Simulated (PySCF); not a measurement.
Geometry relaxation of SnH₄

System: SnH₄.
Method: RKS PBE0-D4/def2-TZVP, density fitting (PySCF 2.14.0).

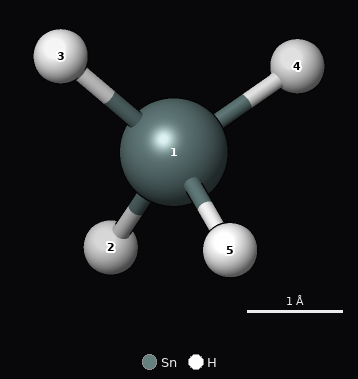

Fig. 1: The structure as given in the input (ball-and-stick view, seen at a tilt; atoms are numbered from 1 in the order of the input). Sticks mark near contacts.

### Input file
```python
import json, numpy as np
from pyscf import gto, scf, dft, mp, cc
EV, BOHR = 27.211386245988, 0.529177210903
mol = gto.M(atom="""
Sn -0.457710 -0.761762 -0.374630
H -0.185970 -2.150087 -1.317967
H -1.192000 -1.167652 1.102836
H -1.380652 0.380733 -1.228318
H 1.082927 -0.075302 -0.039025
""", basis="def2-tzvp", ecp={"Sn": "def2-svp"}, charge=0, spin=0, max_memory=7225, verbose=0)
def mean_field(mol, dm=None):
    mf = dft.RKS(mol, xc="pbe0").density_fit()
    mf.conv_tol = 1e-9; mf.grids.level = 4
    mf.kernel(dm0=dm)
    if not mf.converged: mf = mf.newton().run(mf.mo_coeff, mf.mo_occ)
    assert mf.converged
    return mf
def d4(mol):
    from pyscf.dispersion.dftd4 import DFTD4Dispersion
    real = gto.M(atom=[(mol.atom_pure_symbol(i), mol.atom_coord(i)) for i in range(5)], unit='B', charge=mol.charge, spin=None, basis='def2-svp', verbose=0)
    r = DFTD4Dispersion(real, xc="pbe0", atm=True).get_dispersion(grad=True); return r["energy"], r["gradient"]
def energy_and_gradient(mol, dm=None):
    mf = mean_field(mol, dm); e, g = d4(mol)
    return mf, (mf.e_tot + e) * EV, (mf.nuc_grad_method().kernel()[:5] + g) * EV / BOHR
out = {}
# rational-function steps on a BFGS-updated Hessian; the first Hessian (eV/A^2) comes from GFN2-xTB
H = np.load("h0.npy"); x = mol.atom_coords(unit="A").ravel(); dm = old = None; trust = 0.2; steps = []
for it in range(90):
    mol.set_geom_(x.reshape(-1, 3), unit="A"); mf, e, g = energy_and_gradient(mol, dm); g = g.ravel(); dm = mf.make_rdm1()
    print(f"relax step {it + 1}: E = {e:.6f} eV, largest force component {abs(g).max():.4f} eV/A", flush=True); steps.append([e, x.reshape(-1, 3).tolist(), (-g).reshape(-1, 3).tolist()])
    if abs(g).max() < 0.008: out['converged'] = True; break
    if old is not None:
        s, z = x - old[0], g - old[1]
        if s @ z > 1e-8: H = H + np.outer(z, z) / (s @ z) - np.outer(H @ s, H @ s) / (s @ H @ s)
        trust = max(0.03, trust / 2) if e > old[2] + 1e-4 else min(0.35, trust * 1.3)
    w, V = np.linalg.eigh(H); w = np.maximum(abs(w), 0.08); f = V.T @ g; M = np.diag(np.append(w, 0.0)); M[-1, :-1] = M[:-1, -1] = f
    dx = V @ (-f / (w - np.linalg.eigvalsh(M)[0])); big = np.linalg.norm(dx.reshape(-1, 3), axis=1).max(); dx *= min(1, trust / big)
    old = (x, g, e); x = x + dx
out.update(energy=e, forces=steps[-1][2], positions=steps[-1][1], steps=steps)
out['s2'] = mf.spin_square()[0]; out['nelec'] = mol.nelec
print(f"Total energy {out['energy']:.6f} eV, <S^2> {out['s2']:.4f}")
json.dump(out, open("out.json", "w"), default=float)
```

Command:
```bash
OMP_NUM_THREADS=4 python run.py
```

### The program's output
```
relax step 1: E = -5895.782789 eV, largest force component 0.4144 eV/A
relax step 2: E = -5895.789985 eV, largest force component 0.0999 eV/A
relax step 3: E = -5895.790303 eV, largest force component 0.0459 eV/A
relax step 4: E = -5895.790424 eV, largest force component 0.0161 eV/A
relax step 5: E = -5895.790450 eV, largest force component 0.0078 eV/A
```

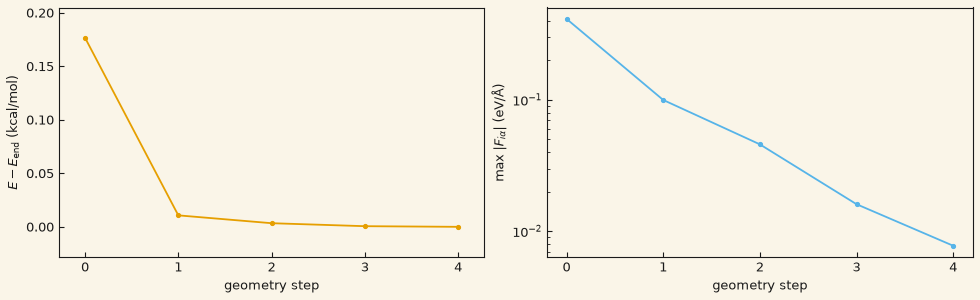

Fig. 2: Progress of the relaxation, step by step (the first geometry is step 0 here and step 1 in the log).

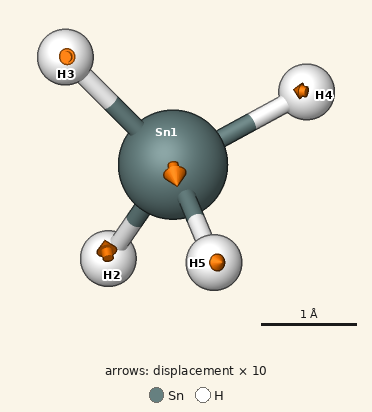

Fig. 3: The starting structure with the displacements as orange arrows, magnified 10 times (ball-and-stick view, seen at a tilt). The two geometries are laid on each other by the best rigid fit. The energy falls by 0.18 kcal/mol in 4 geometry steps. Largest force component: 0.41 eV/Å at the start, 0.0078 eV/Å at the end. Sn1 moves most after the best rigid fit: 0.032 Å. Largest moves by element: Sn 0.032 Å, H 0.025 Å. Distances before and after: Sn1–H5 1.720 → 1.703 Å. Among the angles that change: H2–Sn1–H5 106.9° → 109.4°. (Atoms are counted from 1 in the order of the input.)

```
Total energy -5895.790450 eV, <S^2> 0.0000
```

### Trajectory as extended XYZ (Å, eV, eV/Å), 5 frames, from step=1 to step=5
```
5
Properties=species:S:1:pos:R:3:forces:R:3 step=1 energy=-5895.78279
Sn   -0.4577   -0.7618   -0.3746    0.4144   0.1248   0.0602
H    -0.1860   -2.1501   -1.3180   -0.0866  -0.0524  -0.0293
H    -1.1920   -1.1677    1.1028   -0.0795  -0.0263   0.0085
H    -1.3807    0.3807   -1.2283   -0.0788  -0.0049  -0.0202
H     1.0829   -0.0753   -0.0390   -0.1694  -0.0412  -0.0193
5
Properties=species:S:1:pos:R:3:forces:R:3 step=2 energy=-5895.78999
Sn   -0.4259   -0.7538   -0.3710   -0.0974  -0.0524  -0.0261
H    -0.2085   -2.1541   -1.3191   -0.0081   0.0117   0.0083
H    -1.1999   -1.1700    1.0896    0.0021   0.0017  -0.0115
H    -1.3851    0.3677   -1.2240    0.0035  -0.0093   0.0054
H     1.0859   -0.0635   -0.0330    0.0999   0.0484   0.0239
5
Properties=species:S:1:pos:R:3:forces:R:3 step=3 energy=-5895.79030
Sn   -0.4254   -0.7547   -0.3716    0.0133   0.0134   0.0069
H    -0.2075   -2.1549   -1.3194    0.0045   0.0128   0.0082
H    -1.2038   -1.1737    1.0866    0.0131   0.0057  -0.0131
H    -1.3895    0.3627   -1.2258    0.0149  -0.0092   0.0091
H     1.0928   -0.0533   -0.0278   -0.0459  -0.0227  -0.0112
5
Properties=species:S:1:pos:R:3:forces:R:3 step=4 energy=-5895.79042
Sn   -0.4269   -0.7549   -0.3717    0.0161   0.0074   0.0037
H    -0.2080   -2.1531   -1.3183    0.0028  -0.0141  -0.0096
H    -1.2013   -1.1720    1.0860   -0.0076  -0.0041   0.0152
H    -1.3866    0.3633   -1.2245   -0.0096   0.0118  -0.0088
H     1.0896   -0.0572   -0.0297   -0.0016  -0.0010  -0.0005
5
Properties=species:S:1:pos:R:3:forces:R:3 step=5 energy=-5895.79045
Sn   -0.4268   -0.7547   -0.3717   -0.0078  -0.0058  -0.0029
H    -0.2080   -2.1543   -1.3193   -0.0023   0.0050   0.0035
H    -1.2014   -1.1717    1.0879    0.0012   0.0009  -0.0049
H    -1.3866    0.3654   -1.2251    0.0017  -0.0038   0.0024
H     1.0897   -0.0585   -0.0304    0.0071   0.0037   0.0018
```

### Results in brief

| quantity | value |
| --- | --- |
| outcome | converged |
| total energy | −5895.7904 eV |
| largest force (length of the vector) at the end | 0.010 eV/Å |
| hardware | 4 threads of INTEL XEON PLATINUM @ 2.10GHz, 23 GiB of memory available, shared host |
| wall time | 9.7 s (CPU time 31 s) |
| peak memory | 0.75 GiB |

Hardware: 4 threads of Intel Xeon Platinum 8581C. The machine was shared with other jobs.
